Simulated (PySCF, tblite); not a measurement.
# C5H10SSeSi: geometry, infrared bands and NMR shifts

Aim: predict the infrared bands and NMR shifts of C5H10SSeSi (`C=C[Se][Si]1(SC)CC1`).

Programs: tblite 0.8.0 and PySCF 2.14.0, with density-fitted response routines of our own. Each step states its level of theory. These are calculated values for one molecule in the gas phase, unless marked as measured. Atoms are numbered from 0 throughout.

### Step 1. The molecule as given

18 atoms, charge 0, multiplicity 1; geometry from: force field or distance geometry start.

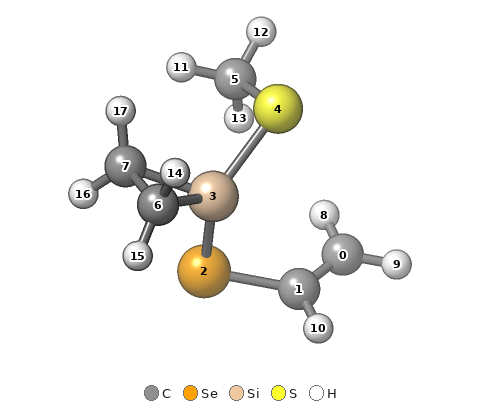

The starting geometry (carbon grey, selenium orange, silicon light orange, sulfur yellow, hydrogen white), atoms numbered; sticks join atoms by distance.

### Step 2. Relaxing the molecule with GFN2-xTB

Job settings and geometry (Å):

```
{"job": {"kind": "relax", "xc": "GFN2-xTB", "basis": "xTB"}, "charge": 0, "multiplicity": 1}
C      2.548900     1.757900     0.491500
C      2.580300     0.596300    -0.154800
Se     1.313800     0.167900    -1.511500
Si    -0.050100    -0.838800     0.006200
S     -0.809400     0.321000     1.664700
C     -1.562200     1.597700     0.594700
C     -0.665800    -2.610200    -0.256300
C     -1.510300    -1.597300    -0.908600
H      1.782600     2.490200     0.251500
H      3.264800     1.987700     1.267600
H      3.351400    -0.134300     0.100900
H     -2.337900     1.147300    -0.054400
H     -2.039300     2.366600     1.251200
H     -0.775700     2.089400    -0.025800
H     -1.124000    -3.070400     0.649000
H     -0.045900    -3.213000    -0.935100
H     -1.424600    -1.587100    -2.016000
H     -2.505400    -1.464800    -0.426300
```

Command:

```
OMP_NUM_THREADS=1 python probes_run.py task.json out
```

This one command runs all jobs of the session in turn.

Log:

```text
step      E/eV     max force
  0    -649.63572    1.936
  1    -649.78170    0.695
  2    -649.83543    0.583
  3    -649.87325    0.522
  4    -649.89907    0.467
  5    -649.92103    0.309
  6    -649.92824    0.232
  7    -649.93614    0.330
  8    -649.94255    0.318
  9    -649.95095    0.364
 10    -649.96004    0.403
 11    -649.96962    0.318
 12    -649.97793    0.251
 13    -649.98528    0.213
 14    -649.99268    0.221
 15    -649.99891    0.198
 16    -650.00308    0.221
 17    -650.00641    0.194
 18    -650.00945    0.155
 19    -650.01208    0.136
 20    -650.01386    0.094
 21    -650.01505    0.086
 22    -650.01648    0.121
 23    -650.01879    0.152
 24    -650.02164    0.146
 25    -650.02386    0.100
 26    -650.02509    0.068
 27    -650.02589    0.064
 28    -650.02672    0.070
 29    -650.02764    0.071
 30    -650.02846    0.072
 31    -650.02916    0.066
 32    -650.02991    0.070
 33    -650.03092    0.089
 34    -650.03220    0.107
 35    -650.03349    0.092
 36    -650.03448    0.083
 37    -650.03514    0.063
 38    -650.03564    0.052
 39    -650.03610    0.054
 40    -650.03655    0.054
 41    -650.03699    0.045
 42    -650.03741    0.048
 43    -650.03785    0.062
 44    -650.03840    0.078
 45    -650.03913    0.080
 46    -650.03996    0.073
 47    -650.04075    0.069
 48    -650.04140    0.071
 49    -650.04192    0.070
 50    -650.04243    0.059
 51    -650.04295    0.058
 52    -650.04340    0.059
 53    -650.04371    0.045
 54    -650.04395    0.038
 55    -650.04418    0.032
 56    -650.04447    0.054
 57    -650.04488    0.070
 58    -650.04535    0.061
 59    -650.04575    0.038
 60    -650.04605    0.034
 61    -650.04629    0.037
 62    -650.04649    0.041
 63    -650.04667    0.029
 64    -650.04682    0.024
 65    -650.04695    0.026
 66    -650.04709    0.027
 67    -650.04736    0.036
 68    -650.04781    0.047
 69    -650.04843    0.062
 70    -650.04920    0.067
 71    -650.05010    0.061
 72    -650.05107    0.064
 73    -650.05217    0.073
 74    -650.05376    0.087
 75    -650.05589    0.135
 76    -650.05456    0.285
 77    -650.05769    0.226
 78    -650.05922    0.164
 79    -650.06298    0.130
 80    -650.06586    0.137
 81    -650.06927    0.145
 82    -650.07283    0.122
 83    -650.07497    0.098
 84    -650.07626    0.104
 85    -650.07752    0.062
 86    -650.07833    0.076
 87    -650.07881    0.050
 88    -650.07914    0.051
 89    -650.07965    0.056
 90    -650.08060    0.097
 91    -650.08136    0.092
 92    -650.08206    0.062
 93    -650.08271    0.071
 94    -650.08338    0.070
 95    -650.08432    0.121
 96    -650.08539    0.104
 97    -650.08663    0.074
 98    -650.08733    0.080
 99    -650.08805    0.058
100    -650.08857    0.060
101    -650.08922    0.054
102    -650.08977    0.059
103    -650.09050    0.062
104    -650.09101    0.086
105    -650.09147    0.060
106    -650.09195    0.048
107    -650.09236    0.055
108    -650.09219    0.072
109    -650.09282    0.039
110    -650.09299    0.029
111    -650.09323    0.024
112    -650.09334    0.020
113    -650.09344    0.021
114    -650.09361    0.028
115    -650.09382    0.035
116    -650.09408    0.047
117    -650.09436    0.045
118    -650.09473    0.043
119    -650.09533    0.047
120    -650.09628    0.076
121    -650.09739    0.083
122    -650.09799    0.177
123    -650.09970    0.085
124    -650.10091    0.089
125    -650.10334    0.107
126    -650.10350    0.330
127    -650.10703    0.140
128    -650.10838    0.087
129    -650.10942    0.154
130    -650.11008    0.077
131    -650.11088    0.053
132    -650.11242    0.070
133    -650.11316    0.105
134    -650.11387    0.072
135    -650.11475    0.070
136    -650.11502    0.047
137    -650.11524    0.045
138    -650.11556    0.056
139    -650.11600    0.059
140    -650.11634    0.042
141    -650.11665    0.042
142    -650.11693    0.037
143    -650.11710    0.038
144    -650.11734    0.032
145    -650.11779    0.046
146    -650.11821    0.046
147    -650.11860    0.038
148    -650.11889    0.068
149    -650.11920    0.051
150    -650.11959    0.046
151    -650.11997    0.052
152    -650.12033    0.040
153    -650.12069    0.038
154    -650.12100    0.040
155    -650.12123    0.074
156    -650.12155    0.066
157    -650.12183    0.059
158    -650.12223    0.035
159    -650.12232    0.024
160    -650.12249    0.031
161    -650.12257    0.035
162    -650.12267    0.045
163    -650.12276    0.038
164    -650.12288    0.033
165    -650.12299    0.029
166    -650.12313    0.026
167    -650.12326    0.026
168    -650.12336    0.019
169    -650.12341    0.026
170    -650.12346    0.018
171    -650.12351    0.017
172    -650.12362    0.027
173    -650.12375    0.026
174    -650.12391    0.028
175    -650.12408    0.032
176    -650.12429    0.041
177    -650.12454    0.046
178    -650.12479    0.046
179    -650.12484    0.070
180    -650.12519    0.028
181    -650.12533    0.023
182    -650.12548    0.030
183    -650.12558    0.021
184    -650.12566    0.019
185    -650.12570    0.015
186    -650.12573    0.013
187    -650.12576    0.013
188    -650.12580    0.010
189    -650.12583    0.010
190    -650.12585    0.012
191    -650.12589    0.012
192    -650.12593    0.015
193    -650.12600    0.019
194    -650.12610    0.028
195    -650.12626    0.050
196    -650.12646    0.077
197    -650.12641    0.089
198    -650.12700    0.051
199    -650.12735    0.045
200    -650.12861    0.083
201    -650.12938    0.065
202    -650.13085    0.072
203    -650.13103    0.165
204    -650.13202    0.147
205    -650.13300    0.065
206    -650.13339    0.060
207    -650.13368    0.076
208    -650.13396    0.038
209    -650.13411    0.042
210    -650.13419    0.035
211    -650.13424    0.017
212    -650.13429    0.012
213    -650.13431    0.009
```

Along the way: (not every step is listed)

```tsv
step	energy from step 0 (eV)	largest force (eV/Å)
0	0.0000	1.9360
1	-0.1460	0.6951
2	-0.1997	0.5830
3	-0.2375	0.5219
4	-0.2634	0.4673
5	-0.2853	0.3092
6	-0.2925	0.2315
7	-0.3004	0.3305
8	-0.3068	0.3181
28	-0.3910	0.0703
48	-0.4057	0.0715
68	-0.4121	0.0468
88	-0.4434	0.0514
108	-0.4565	0.0718
128	-0.4727	0.0866
148	-0.4832	0.0676
168	-0.4876	0.0193
188	-0.4901	0.0105
208	-0.4982	0.0376
209	-0.4984	0.0419
210	-0.4985	0.0355
211	-0.4985	0.0174
212	-0.4986	0.0122
213	-0.4986	0.0095
```

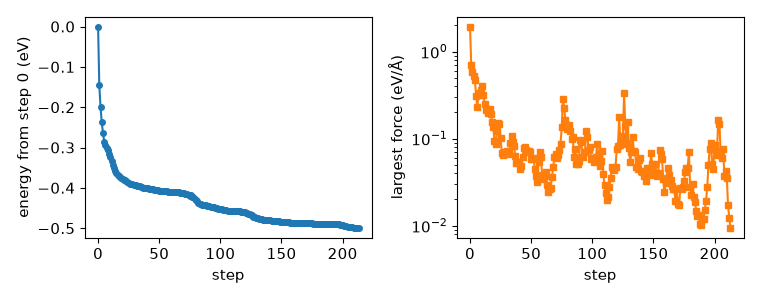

Energy and force, step by step.

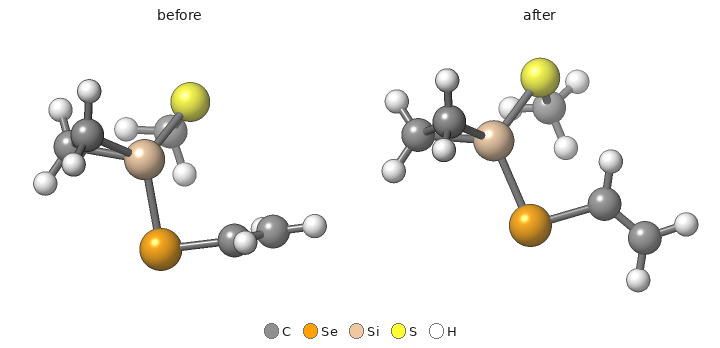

Before and after, at one scale.

Distances of close pairs at the start and the end, largest changes first:

```tsv
bond	before (Å)	after (Å)	change (Å)
C6–C7	1.471	1.539	+0.068
C6–H14	1.114	1.079	-0.035
C7–H17	1.114	1.080	-0.034
C5–H12	1.118	1.085	-0.033
C7–H16	1.111	1.080	-0.031
C5–H13	1.116	1.087	-0.029
C5–H11	1.107	1.085	-0.022
C6–H15	1.099	1.079	-0.020
```

The next job starts from the end point, and lists it.

### Step 3. Vibrational analysis with GFN2-xTB

Job settings and geometry (Å):

```
{"job": {"kind": "ir", "xc": "GFN2-xTB", "basis": "xTB"}, "charge": 0, "multiplicity": 1}
C      3.014795     1.914853     0.159358
C      2.037416     1.028986     0.225465
Se     1.197692     0.285386    -1.322167
Si    -0.439202    -0.882395    -0.221134
S     -1.139905     0.062328     1.585056
C     -1.483002     1.729569     0.936321
C     -0.588247    -2.753301    -0.349911
C     -1.579147    -1.981982    -1.240455
H      3.400355     2.272680    -0.781248
H      3.467576     2.310379     1.053214
H      1.646460     0.660420     1.164283
H     -2.332175     1.691485     0.261904
H     -1.711602     2.354198     1.793552
H     -0.604028     2.113067     0.424398
H     -1.024478    -3.322297     0.456132
H      0.170949    -3.313264    -0.874307
H     -1.421185    -2.076446    -2.304451
H     -2.621031    -2.087349    -0.977667
```

Log:

```text
mode    cm-1     km/mol
  1      18.2      0.73
  2      39.4      2.19
  3      79.5      2.78
  4      91.9      0.67
  5     100.1      3.45
  6     112.3      9.15
  7     126.2      1.70
  8     146.6      0.36
  9     162.0      6.14
 10     219.1      3.83
 11     285.1     14.56
 12     328.3      1.75
 13     492.0     71.73
 14     533.7      3.53
 15     554.1      6.24
 16     662.6      0.39
 17     699.6     27.90
 18     718.0      7.12
 19     743.2    105.79
 20     761.0     54.32
 21     859.2     12.13
 22     863.1     64.74
 23     948.1      1.21
 24     958.3      4.36
 25     980.4     25.82
 26     990.7     10.10
 27    1028.4     10.78
 28    1053.6      1.02
 29    1075.3     18.76
 30    1150.7      0.03
 31    1221.1     38.90
 32    1323.0      1.21
 33    1376.2      5.26
 34    1419.3      2.39
 35    1439.2      1.57
 36    1445.0      6.59
 37    1453.5      5.02
 38    1636.9     61.04
 39    3013.7      7.15
 40    3031.4      7.76
 41    3040.4      3.32
 42    3059.0      1.10
 43    3068.5     11.19
 44    3075.9      5.23
 45    3080.6      4.07
 46    3092.1      4.03
 47    3099.1     42.54
 48    3120.4     18.59
```

Hardware: 1 thread of Intel Xeon at 2.50GHz, shared host.

The strongest bands and the atoms that carry them (share of the mass-weighted mode):

```tsv
cm⁻¹	km/mol	atoms
492	71.7	Si3 51 %, S4 35 %
700	27.9	C7 30 %, C6 28 %, Si3 15 %
743	105.8	H14 21 %, H17 20 %, H15 20 %, H16 17 %
761	54.3	Si3 45 %, C6 22 %, C7 21 %
863	64.7	H14 25 %, H16 24 %, H15 24 %, H17 24 %
1221	38.9	H10 74 %
1637	61.0	C0 49 %, C1 43 %
3099	42.5	H14 42 %, H15 23 %, H17 13 %, H16 12 %
```

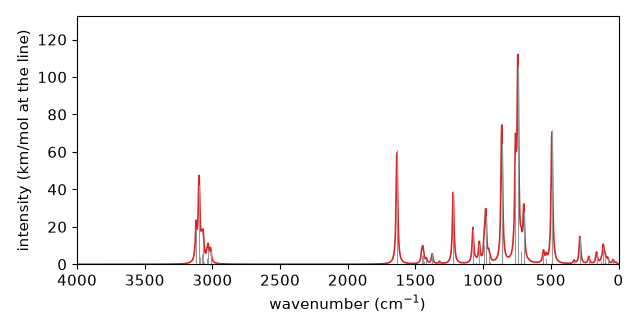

The infrared spectrum from these modes, unscaled. Lines are broadened to a width of 14 cm⁻¹ (Lorentzian).

### Step 4. Nuclear shieldings: PBE0/pcSseg-1

Settings changed since step 3:

```diff
@@ -1,2 +1,2 @@
-{"job": {"kind": "ir", "xc": "GFN2-xTB", "basis": "xTB"}, "charge": 0, "multiplicity": 1}
+{"job": {"kind": "nmr", "xc": "PBE0", "basis": "pcSseg-1"}, "charge": 0, "multiplicity": 1}
 C      3.014795     1.914853     0.159358
```

Level: GIAO PBE0/pcSseg-1 NMR shielding, non-relativistic, gas phase.

Log:

```text
coarse grid: 70680 points
cycle   1  E = -3284.6119183976  dE = -1.576e-01  |g| = 8.168e-01  |ddm| = 4.134e+00
cycle   2  E = -3284.5508467644  dE =  6.107e-02  |g| = 7.851e-01  |ddm| = 1.219e+00
cycle   3  E = -3284.6708436732  dE = -1.200e-01  |g| = 2.276e-01  |ddm| = 1.038e+00
cycle   4  E = -3284.6854132894  dE = -1.457e-02  |g| = 5.667e-02  |ddm| = 3.126e-01
cycle   5  E = -3284.6860591192  dE = -6.458e-04  |g| = 2.160e-02  |ddm| = 5.679e-02
cycle   6  E = -3284.6861833349  dE = -1.242e-04  |g| = 3.013e-03  |ddm| = 2.168e-02
cycle   7  E = -3284.6861851011  dE = -1.766e-06  |g| = 1.342e-03  |ddm| = 4.084e-03
final grid: 146512 points
cycle   8  E = -3284.6862177685  dE =  4.607e-07  |g| = 1.893e-03  |ddm| = 4.159e-03
cycle   9  E = -3284.6862166086  dE =  1.160e-06  |g| = 2.790e-03  |ddm| = 5.392e-03
cycle  10  E = -3284.6862187944  dE = -2.186e-06  |g| = 1.878e-04  |ddm| = 3.136e-03
cycle  11  E = -3284.6862188036  dE = -9.178e-09  |g| = 3.566e-05  |ddm| = 1.926e-04
cycle  12  E = -3284.6862188039  dE = -2.374e-10  |g| = 8.484e-06  |ddm| = 3.377e-05
converged SCF energy = -3284.6862188039

GIAO shielding tensors (ppm)
atom      isotropic    diamagn.    paramagn.     s11        s22        s33       span
  0 C       59.787     251.632    -191.845    -61.286     79.949    160.697    221.982
  1 C       46.389     258.538    -212.149    -59.324     52.050    146.442    205.766
  2 Se    1874.449    3002.501   -1128.052   1433.957   1686.971   2502.418   1068.461
  3 Si     383.611     880.428    -496.817    261.118    284.157    605.559    344.441
  4 S      680.135    1058.818    -378.683    543.326    701.589    795.490    252.163
  5 C      171.820     251.719     -79.899    161.317    164.345    189.800     28.483
  6 C      178.952     258.861     -79.909    162.374    179.578    194.904     32.530
  7 C      180.173     258.767     -78.594    162.984    180.496    197.038     34.054
  8 H       25.851      30.277      -4.426     21.675     23.771     32.106     10.431
  9 H       25.651      28.552      -2.901     21.295     24.277     31.383     10.088
 10 H       24.695      32.450      -7.756     19.894     24.038     30.151     10.257
 11 H       29.497      30.221      -0.724     24.092     26.995     37.404     13.312
 12 H       29.702      29.190       0.512     23.944     26.189     38.973     15.030
 13 H       29.481      31.755      -2.273     22.280     31.228     34.936     12.656
 14 H       30.549      31.496      -0.946     25.748     27.013     38.886     13.138
 15 H       30.639      31.623      -0.984     26.065     27.203     38.648     12.583
 16 H       30.773      31.919      -1.147     25.974     27.540     38.805     12.831
 17 H       30.581      31.537      -0.956     26.230     26.743     38.769     12.539
```

Wall time 2.1 min (1 thread of Intel Xeon at 2.50GHz, shared host); peak memory 0.99 GiB.

The references, computed at this level on geometries of the same kind, shield at (ppm): ¹H TMS 31.72, ¹³C TMS 186.9, ²⁹Si TMS 349.2, ⁷⁷Se Me2Se 1758, ³³S CS2 504. Their shielding less the atom's gives the shift. The references are single molecules in the gas phase. Atoms listed in one row are averaged.

```tsv
atoms	environment	σ (ppm)	δ (ppm)
C1	alkene CH	46.4	140.5
C0	terminal =CH2 carbon	59.8	127.1
C5	methyl carbon bonded to S	171.8	15.1
C6, C7	three-membered-ring carbon	179.6	7.4
H10	hydrogen on an alkene CH	24.69	7.02
H9	hydrogen on a terminal =CH2 carbon	25.65	6.07
H8	hydrogen on a terminal =CH2 carbon	25.85	5.87
H11, H12, H13	hydrogen on a methyl carbon bonded to S	29.56	2.16
H14, H17	hydrogen on a three-membered-ring carbon	30.57	1.15
H15, H16	hydrogen on a three-membered-ring carbon	30.71	1.01
Se2	selenium bonded to C, Si	1874	-116
Si3	silicon bonded to 2 C, S, Se, in a 3-membered ring	383.6	-34.5
S4	sulfur bonded to C, Si	680	-176
```

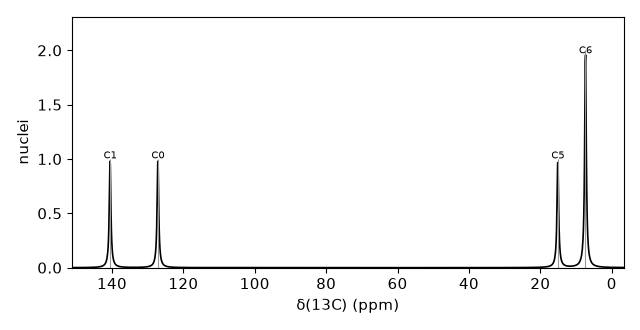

¹³C lines at the computed shifts, without couplings. Lines are broadened to a width of 0.53 ppm (Lorentzian).

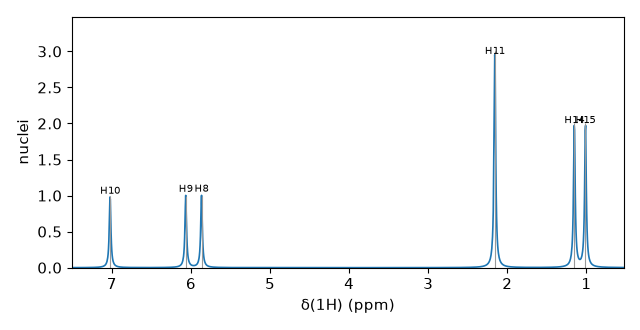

¹H lines at the computed shifts, without couplings. Lines are broadened to a width of 0.02 ppm (Lorentzian).

The run also stored atomic charges by several schemes (e):

```tsv
atoms	Mulliken	IAO	Hirshfeld	ESP fit
C0	-0.12	-0.33	-0.11	-0.42
C1	-0.32	-0.27	-0.07	-0.10
Se2	-0.25	-0.02	0.00	-0.07
Si3	0.75	0.68	0.26	0.18
S4	-0.26	-0.14	-0.06	-0.17
C5	-0.40	-0.50	-0.12	-0.30
C6, C7	-0.46	-0.53	-0.17	-0.33
```

Mulliken charges:

C0 -0.12; C1 -0.32; Se2 -0.25; Si3 0.75; S4 -0.26; C5 -0.40; C6 -0.46; C7 -0.47; H8 0.12; H9 0.13; H10 0.17; H11 0.16; H12 0.16; H13 0.18; H14 0.15; H15 0.15; H16 0.15; H17 0.15

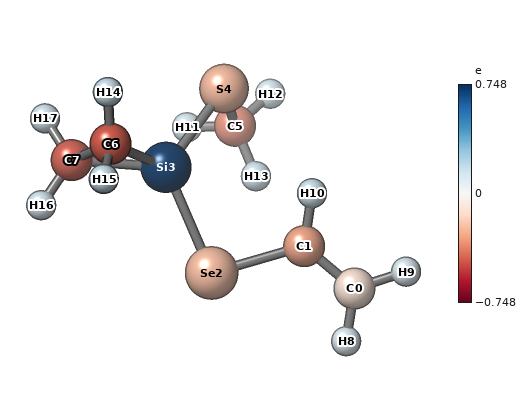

Mulliken charges, as colours on the atoms.

Mayer bond orders: C0–C1 1.93, C1–Se2 1.04, Se2–Si3 0.92, Si3–S4 1.02, S4–C5 0.98, Si3–C6 0.95, C6–C7 0.88, C7–Si3 0.94.

Ring of atoms Si3, C6, C7: NICS(0) -22.0, NICS(1) -6.0, NICS(1)zz -10.1 ppm (means of both faces).

In rings of three or four atoms NICS is ruled by the nearby σ bonds, so it says little on aromaticity.

### Step 5. What came out

```
                                                               quantity                                   value
                              strongest single infrared mode (GFN2-xTB)                    743 cm⁻¹, 106 km/mol
                                           zero-point energy (GFN2-xTB)                           84.0 kcal/mol
¹³C shifts against TMS (PBE0/pcSseg-1, means over atoms taken as alike)             140.5, 127.1, 15.1, 7.4 ppm
 ¹H shifts against TMS (PBE0/pcSseg-1, means over atoms taken as alike)  7.02, 6.07, 5.87, 2.16, 1.15, 1.01 ppm
                              ⁷⁷Se shifts against Me2Se (PBE0/pcSseg-1)                                -116 ppm
                                ²⁹Si shifts against TMS (PBE0/pcSseg-1)                               -34.5 ppm
                                 ³³S shifts against CS2 (PBE0/pcSseg-1)                                -176 ppm
```

**Reading.** The optimisation took 213 steps and gained 0.499 eV; among the close pairs (by a distance rule), C6–C7 changed most, from 1.471 to 1.539 Å. All 48 modes are real, so the xTB geometry is a minimum. The strongest single mode, at 743 cm⁻¹, has its largest shares on H14, H17, H15 and H16 (the list is cut at 4 atoms). GFN2-xTB is a fitted tight-binding method: band positions and strengths are rough. Its intensities can rank the bands wrongly. C1 (alkene CH) lies farthest downfield among carbon, at 140.5 ppm; the olefinic region. H10 (hydrogen on an alkene CH) lies farthest downfield among hydrogen, at 7.02 ppm; olefinic region. At PBE0/pcSseg-1: Shielding is most anisotropic at Se2 (span 1068 ppm, paramagnetic term -1128 ppm). Spin-orbit coupling is left out, which matters for shieldings and couplings at and beside the heavy atoms.
